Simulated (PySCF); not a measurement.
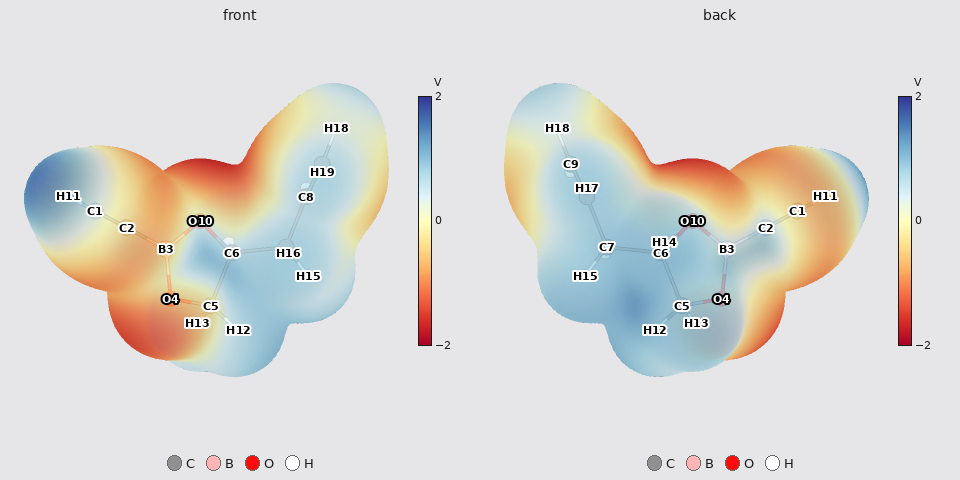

Figure. C7H9BO2 (SMILES C#CB1OC[C@H](CC=C)O1). The molecular electrostatic potential painted on the density surface at 0.002 e/bohr³, seen from the front and from behind; the colour scale runs from red (negative) to blue (positive).

Geometry: GFN2-xTB.

All numbers below come from PySCF 2.14.0, PBE0/pcSseg-1, SCF density, gas phase, non-relativistic.

```xyz
19

C     3.5564    2.0122   -1.4363
C     2.7738    1.1834   -1.0570
B     1.7864    0.1275   -0.5873
O     1.7850   -1.1588   -1.0522
C     0.7467   -1.8648   -0.4148
C     0.0621   -0.8322    0.5213
C    -1.4121   -0.5944    0.1666
C    -2.0610    0.3439    1.1345
C    -2.5882    1.5080    0.8087
O     0.8141    0.3516    0.3429
H     4.2417    2.7385   -1.7662
H     0.0584   -2.2465   -1.1766
H     1.1747   -2.7080    0.1367
H     0.1448   -1.1283    1.5756
H    -1.9238   -1.5611    0.1929
H    -1.4695   -0.1894   -0.8454
H    -2.0694    0.0080    2.1633
H    -3.0429    2.1525    1.5415
H    -2.5869    1.8671   -0.2071
```

> Where is the surface potential most negative and most positive?

The most negative region (about −1.6 V) lies over O10, the most positive (about +1.6 V) over H11. O10 is a likely acceptor of a hydrogen bond.

Time and hardware: the PBE0/pcSseg-1 NMR shielding run behind this (19 atoms in its input) took 61 s of wall time on one thread of Arm Neoverse V1, with a peak memory of 0.95 GiB. The host was shared, so the time is rough.
